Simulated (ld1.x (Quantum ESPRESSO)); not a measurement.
**A PAW potential for neodymium, from input to tests**

Do these settings give a usable potential? It is generated, then checked for transferability, scattering, ghosts and hardness.

The numbers are computed with ld1.x (Quantum ESPRESSO) 7.5 (PBE, scalar-relativistic, spin-unpolarised reference atom).

## 1. Settings

The settings as typed:

| Property | Result |
| --- | --- |
| element | neodymium (Nd, Z = 60) |
| type | PAW |
| frozen core | [Kr] 4d10 |
| valence charge | 14 |
| reference configuration | 4f4 5s2 5p6 5d0 6s2 6p0 |
| partial waves | 5s (bound): rcut 2.30, rcutus 2.55 bohr; 6s (bound): rcut 2.30, rcutus 2.55 bohr; 5p (bound): rcut 2.30, rcutus 3.15 bohr; 6p (bound, empty): rcut 2.30, rcutus 3.15 bohr; 5d (bound, empty): rcut 2.50, rcutus 3.25 bohr; 5d channel at 0.6 Ry: rcut 2.50, rcutus 3.25 bohr; 4f (bound): rcut 0.75, rcutus 1.00 bohr; 4f channel at 1.75 Ry: rcut 0.75, rcutus 1.00 bohr |
| local potential | all-electron potential smoothed inside 3.00 bohr (lloc = -1) |
| core correction | Bessel-smoothed model core, default radius (core density twice the valence density) |
| augmentation charge | BESSEL, radius 0.80 bohr |

The nodes and maxima of the atom's own shells, from an earlier all-electron run, set the scale for the radii.

All-electron outer shells of the reference configuration (PBE, scalar-relativistic, ld1.x):

```
shell  level (eV)  outermost node (bohr)  outermost maximum (bohr)
   4p     -225.97                   0.32                      0.59
   4d     -116.67                   0.29                      0.62
   5s      -40.46                   0.72                      1.32
   5p      -22.09                   0.77                      1.50
   6s       -3.50                   1.77                      3.78
   5d       -1.92                   0.88                      2.24
   4f       -1.75                      –                      0.67
   6p       -1.23                   2.14                      5.04
```

## 2. Generating the potential

File Nd.in:

```
 &input
   title='Nd', zed=60., rel=1, dft='PBE', iswitch=3,
   config='[Xe] 4f4 5d0 6s2 6p0',
   nld=4, rlderiv=3.55, eminld=-5.0, emaxld=5.0, deld=0.02
 /
 &inputp
   pseudotype=3, lpaw=.true., tm=.true., lloc=-1, rcloc=3.00,
   nlcc=.true., new_core_ps=.true.,
   which_augfun='BESSEL', rmatch_augfun=0.80,
   file_pseudopw='Nd.UPF', file_wfcaegen='ae.wfc', file_wfcncgen='nc.wfc', file_beta='beta', file_chi='chi', file_wfcusgen='us.wfc'
 /
8
5S  1  0   2.00   0.00  2.30  2.55  0.0
6S  2  0   2.00   0.00  2.30  2.55  0.0
5P  2  1   6.00   0.00  2.30  3.15  0.0
6P  3  1   0.00   0.00  2.30  3.15  0.0
5D  3  2   0.00   0.00  2.50  3.25  0.0
5D  3  2   0.00   0.60  2.50  3.25  0.0
4F  4  3   4.00   0.00  0.75  1.00  0.0
4F  4  3   0.00   1.75  0.75  1.00  0.0
 &test
   configts(1)='4f4 5s2 5p6 5d0 6s2 6p0'
 /
```

On the command line:

```console
ld1.x < Nd.in > Nd.out
```

The output, Nd.out (without the banner and most projector matrices):

```text
     Program LD1 v.7.5
     --------------------------- All-electron run ----------------------------

     Nd
     scalar relativistic calculation

     atomic number is 60.00
     dft =PBE   lsd =0 sic =0 latt =0  beta=0.20 tr2=1.0E-14
     Exchange-correlation= PBE
                           (   1   4   3   4   0   0   0)
     mesh =1257 r(mesh) = 100.04854 a.u. xmin = -7.00 dx = 0.01250
     1 Ry =  13.60569312 eV, c = 137.03599908

     n l     nl                  e(Ry)          e(Ha)          e(eV)
     1 0     1S 1( 2.00)     -3190.1189     -1595.0594    -43403.7785
     2 0     2S 1( 2.00)      -515.9784      -257.9892     -7020.2431
     2 1     2P 1( 6.00)      -461.2298      -230.6149     -6275.3515
     3 0     3S 1( 2.00)      -111.9436       -55.9718     -1523.0700
     3 1     3P 1( 6.00)       -94.6801       -47.3401     -1288.1884
     4 0     4S 1( 2.00)       -22.2614       -11.1307      -302.8824
     4 1     4P 1( 6.00)       -16.6084        -8.3042      -225.9694
     3 2     3D 1(10.00)       -70.7413       -35.3706      -962.4844
     5 0     5S 1( 2.00)        -2.9740        -1.4870       -40.4628
     5 1     5P 1( 6.00)        -1.6235        -0.8117       -22.0885
     4 2     4D 1(10.00)        -8.5754        -4.2877      -116.6739
     4 3     4F 1( 4.00)        -0.1287        -0.0644        -1.7511
     5 2     5D 1( 0.00)        -0.1409        -0.0705        -1.9173
     6 0     6S 1( 2.00)        -0.2574        -0.1287        -3.5017
     6 1     6P 1( 0.00)        -0.0905        -0.0453        -1.2318

     final scf error:  2.0E-15 reached in  33 iterations

     Etot =  -19247.976099 Ry,   -9623.988049 Ha, -261882.056035 eV

     Ekin =   20487.125564 Ry,   10243.562782 Ha,  278741.543393 eV
     Encl =  -46749.361189 Ry,  -23374.680594 Ha, -636057.462031 eV
     Eh   =    7458.516287 Ry,    3729.258143 Ha,  101478.283748 eV
     Exc  =    -444.256760 Ry,    -222.128380 Ha,   -6044.421145 eV

     normalization and overlap integrals

     s(1S/1S) =  1.000000  <r> =   0.0236  <r2> =    0.0008  r(max) =   0.0151
     s(2S/2S) =  1.000000  <r> =   0.1010  <r2> =    0.0120  r(max) =   0.0857
     s(2P/2P) =  1.000000  <r> =   0.0888  <r2> =    0.0096  r(max) =   0.0693
     s(3S/3S) =  1.000000  <r> =   0.2663  <r2> =    0.0810  r(max) =   0.2449
     s(3P/3P) =  1.000000  <r> =   0.2645  <r2> =    0.0811  r(max) =   0.2389
     s(4S/4S) =  1.000000  <r> =   0.6073  <r2> =    0.4161  r(max) =   0.5659
     s(4P/4P) =  1.000000  <r> =   0.6431  <r2> =    0.4703  r(max) =   0.5875
     s(3D/3D) =  1.000000  <r> =   0.2417  <r2> =    0.0688  r(max) =   0.1956
     s(5S/5S) =  1.000000  <r> =   1.4729  <r2> =    2.4409  r(max) =   1.3240
     s(5P/5P) =  1.000000  <r> =   1.7289  <r2> =    3.3995  r(max) =   1.5003
     s(4D/4D) =  1.000000  <r> =   0.7070  <r2> =    0.5802  r(max) =   0.6176
     s(4F/4F) =  1.000001  <r> =   1.1296  <r2> =    1.8440  r(max) =   0.6657
     s(5D/5D) =  1.000000  <r> =   3.3226  <r2> =   13.7749  r(max) =   2.2382
     s(6S/6S) =  1.000000  <r> =   4.4360  <r2> =   22.3352  r(max) =   3.7835
     s(6P/6P) =  1.000000  <r> =   6.1391  <r2> =   43.2793  r(max) =   5.0438

     ------------------------ End of All-electron run ------------------------

     --------------------- Generating PAW atomic setup --------------------

      Generating local potential from pseudized AE potential:
      Matching radius rcloc =   3.0000

      Local pseudo, rcloc= 3.021 Estimated cut-off energy=     2.72 Ry

      Computing core charge for nlcc:

       r > 0.99 : true rho core
      Core charge pseudized with two Bessel functions
      Integrated core pseudo-charge :  23.52
      Wfc-us  5S rcutus= 2.536  Estimated cut-off energy=     8.74 Ry
      Wfc-us  6S rcutus= 2.536  Estimated cut-off energy=    17.73 Ry
      Wfc-us  5P rcutus= 3.176  Estimated cut-off energy=     8.68 Ry
      Wfc-us  6P rcutus= 3.176  Estimated cut-off energy=    16.28 Ry
      Wfc-us  5D rcutus= 3.257  Estimated cut-off energy=    10.74 Ry
      Wfc-us  5D rcutus= 3.257  Estimated cut-off energy=    17.08 Ry
      Wfc-us  4F rcutus= 1.006  Estimated cut-off energy=   153.58 Ry
      Wfc-us  4F rcutus= 1.006  Estimated cut-off energy=   163.36 Ry

     Required augmentation: BESSEL   radius:    0.800000
     Suggested rho cutoff for augmentation: 239.73 Ry

     Estimated PAW energy = -536.963317 Ryd

     The PAW screened D coefficients
     0.71533     0.97959     0.00000     0.00000     0.00000     0.00000
     0.00000     0.00000
     0.97959     0.40690     0.00000     0.00000     0.00000     0.00000
     0.00000     0.00000
     0.00000     0.00000    -1.01522     0.19012     0.00000     0.00000
     0.00000     0.00000
     0.00000     0.00000     0.19012    -0.06904     0.00000     0.00000
     0.00000     0.00000
     0.00000     0.00000     0.00000     0.00000    -0.11868    -0.07426
     0.00000     0.00000
     0.00000     0.00000     0.00000     0.00000    -0.07426    -0.09390
     0.00000     0.00000
     0.00000     0.00000     0.00000     0.00000     0.00000     0.00000
   -10.57605    -6.32833
     0.00000     0.00000     0.00000     0.00000     0.00000     0.00000
    -6.32833    -4.21194

     The PAW descreened D coefficients (US)
    -1.68351    -1.84260     0.00000     0.00000     0.00000     0.00000
     0.00000     0.00000
    -1.84260    -1.44531     0.00000     0.00000     0.00000     0.00000
     0.00000     0.00000
     0.00000     0.00000     4.01489    -2.00255     0.00000     0.00000
     0.00000     0.00000
     0.00000     0.00000    -2.00255    -2.84486     0.00000     0.00000
     0.00000     0.00000
     0.00000     0.00000     0.00000     0.00000     1.07033     0.59797
     0.00000     0.00000
     0.00000     0.00000     0.00000     0.00000     0.59797     0.16079
     0.00000     0.00000
     0.00000     0.00000     0.00000     0.00000     0.00000     0.00000
    -7.72690    -4.40159
     0.00000     0.00000     0.00000     0.00000     0.00000     0.00000
    -4.40159    -2.77990

     ------------------- End of pseudopotential generation -------------------

     [... the all-electron block is printed once more ...]


     Computing logarithmic derivative in   3.53221
     Computing logarithmic derivative in   3.53221
     Computing the partial wave expansion
     R is outside the sphere for l=    0 j= 0.00
     R is outside the sphere for l=    0 j= 0.00
     R is outside the sphere for l=    1 j= 0.00
     R is outside the sphere for l=    1 j= 0.00
     R is outside the sphere for l=    2 j= 0.00
     R is outside the sphere for l=    2 j= 0.00
     R is outside the sphere for l=    3 j= 0.00
     R is outside the sphere for l=    3 j= 0.00

     ---------------------- Testing the pseudopotential ----------------------

     Nd
     scalar relativistic calculation

     atomic number is 60.00   valence charge is 14.00
     dft = SLA  PW   PBX  PBC   lsd =0 sic =0 latt =0  beta=0.20 tr2=1.0E-14
     mesh =1257 r(mesh) = 100.04854 xmin = -7.00 dx = 0.01250

     n l     nl             e AE (Ry)        e PS (Ry)    De AE-PS (Ry)
     4 3     4F   1( 4.00)       -0.12871       -0.12879        0.00008
     1 0     5S   1( 2.00)       -2.97396       -2.97405        0.00009
     2 1     5P   1( 6.00)       -1.62347       -1.62352        0.00004
     3 2     5D   1( 0.00)       -0.14092       -0.14096        0.00004
     2 0     6S   1( 2.00)       -0.25737       -0.25741        0.00004
     3 1     6P   1( 0.00)       -0.09054       -0.09058        0.00004

     eps = 6.4E-15  iter = 26

     Etot =  -19247.976099 Ry,   -9623.988049 Ha, -261882.056035 eV
     Etotps =  -536.963310 Ry,    -268.481655 Ha,   -7305.758015 eV

     Ekin =     221.081610 Ry,     110.540805 Ha,    3007.968542 eV
     Encl =    -415.052049 Ry,    -207.526025 Ha,   -5647.070812 eV
     Ehrt =     101.263778 Ry,      50.631889 Ha,    1377.763884 eV
     Ecxc =    -444.256649 Ry,    -222.128324 Ha,   -6044.419629 eV
     (Ecc =     -73.658270 Ry,     -36.829135 Ha,   -1002.171812 eV)

     ---------------------- End of pseudopotential test ----------------------
```

Run time: 2.7 s. Hardware: 1 thread of Neoverse-V2, shared host. This counts the later configuration tests of the new file too.

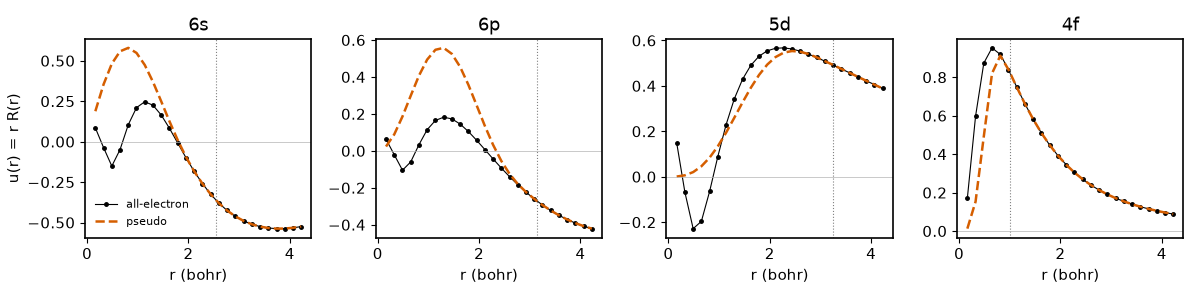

Bound waves of the atom and their pseudo partners (6s, 6p, 5d, 4f), with the matching radii dotted. The curves join 26 sampled radii, too few to resolve the innermost nodes.

## 3. Configuration tests

File Nd.test.in:

```
 &input
   title='Nd', zed=60., rel=1, dft='PBE', iswitch=2,
   config='[Xe] 4f4 5d0 6s2 6p0'
 /
 &test
   file_pseudo='Nd.UPF', nconf=8,
   configts(1)='4f4 5s2 5p6 5d0 6s2 6p0',
   configts(2)='4f4 5s2 5p6 5d0 6s1 6p0',
   configts(3)='4f4 5s2 5p6 5d0 6s0 6p0',
   configts(4)='4f3 5s2 5p6 5d0 6s0 6p0',
   configts(5)='4f3 5s2 5p6 5d1 6s2 6p0',
   configts(6)='4f4 5s2 5p6 5d1 6s1 6p0',
   configts(7)='4f3 5s2 5p6 5d0 6s2 6p0',
   configts(8)='4f4 5s2 5p5 5d0 6s2 6p0'
 /
```

On the command line:

```console
ld1.x < Nd.test.in > Nd.test.out
```

Nd.test.out, the pseudopotential blocks:

```text
     ---------------------- Testing the pseudopotential ----------------------

     Nd
     scalar relativistic calculation

     atomic number is 60.00   valence charge is 14.00
     dft =SLA  PW   PBX  PBC   lsd =0 sic =0 latt =0  beta=0.20 tr2=1.0E-14
     mesh =1257 r(mesh) = 100.04854 xmin = -7.00 dx = 0.01250

     n l     nl             e AE (Ry)        e PS (Ry)    De AE-PS (Ry)
     4 3     4F   1( 4.00)       -0.12871       -0.12879        0.00008
     1 0     5S   1( 2.00)       -2.97396       -2.97405        0.00008
     2 1     5P   1( 6.00)       -1.62347       -1.62352        0.00004
     3 2     5D   1( 0.00)       -0.14092       -0.14096        0.00004
     2 0     6S   1( 2.00)       -0.25737       -0.25741        0.00004
     3 1     6P   1( 0.00)       -0.09054       -0.09058        0.00004

     eps = 2.6E-16  iter = 25

     Etot =  -19247.976098 Ry,   -9623.988049 Ha, -261882.056035 eV
     Etotps =  -536.963310 Ry,    -268.481655 Ha,   -7305.758012 eV

     Ekin =     221.081609 Ry,     110.540805 Ha,    3007.968531 eV
     Encl =    -415.052049 Ry,    -207.526024 Ha,   -5647.070806 eV
     Ehrt =     101.263778 Ry,      50.631889 Ha,    1377.763893 eV
     Ecxc =    -444.256649 Ry,    -222.128324 Ha,   -6044.419630 eV
     (Ecc =     -73.658270 Ry,     -36.829135 Ha,   -1002.171812 eV)

     ---------------------- End of pseudopotential test ----------------------

     ---------------------- Testing the pseudopotential ----------------------

     Nd
     [...]
     n l     nl             e AE (Ry)        e PS (Ry)    De AE-PS (Ry)
     4 3     4F   1( 4.00)       -0.56207       -0.56586        0.00379
     1 0     5S   1( 2.00)       -3.41257       -3.41459        0.00202
     2 1     5P   1( 6.00)       -2.06109       -2.06849        0.00740  !
     3 2     5D   1( 0.00)       -0.53759       -0.54018        0.00259
     2 0     6S   1( 1.00)       -0.60255       -0.60183       -0.00073
     3 1     6P   1( 0.00)       -0.38499       -0.38081       -0.00418

     eps = 5.8E-15  iter = 28

     Etot =  -19247.549946 Ry,   -9623.774973 Ha, -261876.257938 eV
     Etotps =  -536.537293 Ry,    -268.268647 Ha,   -7299.961758 eV
     dEtot_ae =       0.426152 Ry
     dEtot_ps =       0.426017 Ry,   Delta E=       0.000135 Ry

     [...]
     ---------------------- End of pseudopotential test ----------------------

     ---------------------- Testing the pseudopotential ----------------------

     Nd
     [...]
     n l     nl             e AE (Ry)        e PS (Ry)    De AE-PS (Ry)
     4 3     4F   1( 4.00)       -1.07123       -1.08125        0.01003  !
     1 0     5S   1( 2.00)       -3.92700       -3.93331        0.00631  !
     2 1     5P   1( 6.00)       -2.57111       -2.58979        0.01868  !
     3 2     5D   1( 0.00)       -0.99726       -1.00470        0.00744  !
     2 0     6S   1( 0.00)       -0.98448       -0.98338       -0.00110
     3 1     6P   1( 0.00)       -0.70745       -0.69319       -0.01426  !

     eps = 1.8E-15  iter = 31

     Etot =  -19246.757139 Ry,   -9623.378569 Ha, -261865.471244 eV
     Etotps =  -535.745204 Ry,    -267.872602 Ha,   -7289.184844 eV
     dEtot_ae =       1.218960 Ry
     dEtot_ps =       1.218105 Ry,   Delta E=       0.000854 Ry

     [...]
     ---------------------- End of pseudopotential test ----------------------
```

5 tests gave no usable energy difference (4f3 5s2 5p6 5d0 6s0 6p0; 4f3 5s2 5p6 5d1 6s2 6p0; 4f4 5s2 5p6 5d1 6s1 6p0; 4f3 5s2 5p6 5d0 6s2 6p0; others); the test run stopped with "negative rho".

The tests as a table, with energies relative to 4f4 5s2 5p6 5d0 6s2 6p0. The frozen-core shift comes from a second all-electron run, not shown, with the core orbitals held at their reference shape; it is that run's ΔE less the relaxed one.

```tsv
valence configuration	charge	ΔE all-electron (eV)	error AE − PS (meV)	frozen-core shift (meV)
4f4 5s2 5p6 5d0 6s1 6p0	+1	5.798	+1.8	+2.6
4f4 5s2 5p6 5d0 6s0 6p0	+2	16.585	+12	+6.6
```

## 4. Logarithmic derivatives

Taken from the files of the generation run. The phase is arctan(r·u′/u) with u = r·R, unwrapped, with energies in Ry. A pole is an energy at which the radial function vanishes at the test radius. The pseudo phase is shifted by a multiple of π to meet the all-electron one at the reference energy. Levels narrower than the energy grid can be missing from the poles. Left out: s, p, where the overlap operator is not positive , so their phases aren't trusted. The last column is the largest difference on the grid between −1 and +1 Ry.

| channel | radius (bohr) | reference (Ry) | poles AE | poles PS | window around the reference with phases within 0.05 rad (Ry) | largest difference near zero (rad) |
| --- | --- | --- | --- | --- | --- | --- |
| d | 3.53 | -0.14 | 0.31, 3.99 | 0.31, 3.53 | below 1.7 | 0.001 |
| f | 3.53 | -0.13 | -0.10, 2.42 | -0.10, 2.42 | below 3.9 | 0.001 |

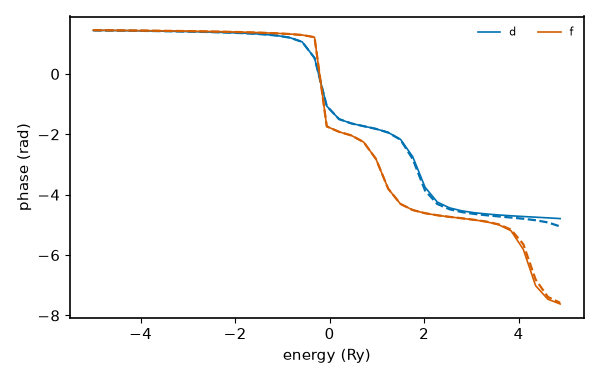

All-electron (solid) and pseudo (dashed) phases against energy.

## 5. Plane-wave convergence, by spherical Bessel functions

A separate test, outside the generator: the pseudo-atom's Hamiltonian at the reference potential is diagonalised in spherical Bessel functions j_l(qr) that vanish at 20 bohr, with q² up to the cutoff.

No cutoffs are read. The overlap operator is not positive in s, p (lowest eigenvalue -0.223), so the test is not defined there. The ghost test is not conclusive.

## 6. What came out

| quantity | value |
| --- | --- |
| cutoffs | not determined |
| bound ghosts | not determined |
| largest test error (AE − PS) | +12 meV, for 4f4 5s2 5p6 5d0 6s0 6p0 (5 tests unsolved) |
| largest phase difference near zero energy, channels read | 0.001 rad |
| lowest eigenvalue of the overlap (Bessel basis) | -0.223 (s) |

What this shows: The overlap operator is not positive definite in s, p, so a plane-wave run would break down once the basis is large enough. The worst unpolarised test, 4f4 5s2 5p6 5d0 6s0 6p0, is off by 12 meV on 16.6 eV; by total energies transferability rates as good where solved. The test run broke off, so later configurations gave nothing; the verdict rests on few tests. No cutoffs are read. Ghosts could not be judged. Near zero energy the phases of the channels with partial waves that could be evaluated agree within 0.001 rad. All of this concerns the isolated atom, not yet a solid.
